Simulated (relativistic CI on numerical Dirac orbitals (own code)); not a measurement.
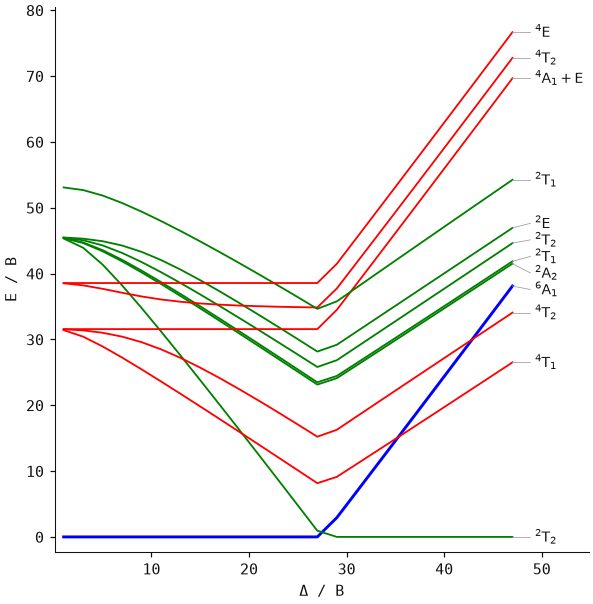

Term energies above the ground term against the cubic field splitting, with B = 960 cm⁻¹, C = 4,140 cm⁻¹. Parametric ligand-field model of a d shell (Racah B and C, crystal field, no spin-orbit coupling), computed by exact diagonalisation. Parity subscripts are left off.

Question: Which d count and geometry does this diagram belong to?

Answer: d⁵ in an octahedral field (for d⁵ the octahedral and tetrahedral diagrams are the same). The ground state changes: ⁶A₁ from Δ/B = 1.00, then ²T₂ from Δ/B = 29.0. This is a change of spin, from S = 2.5 to S = 0.5, between Δ/B = 27.0 and Δ/B = 29.0.
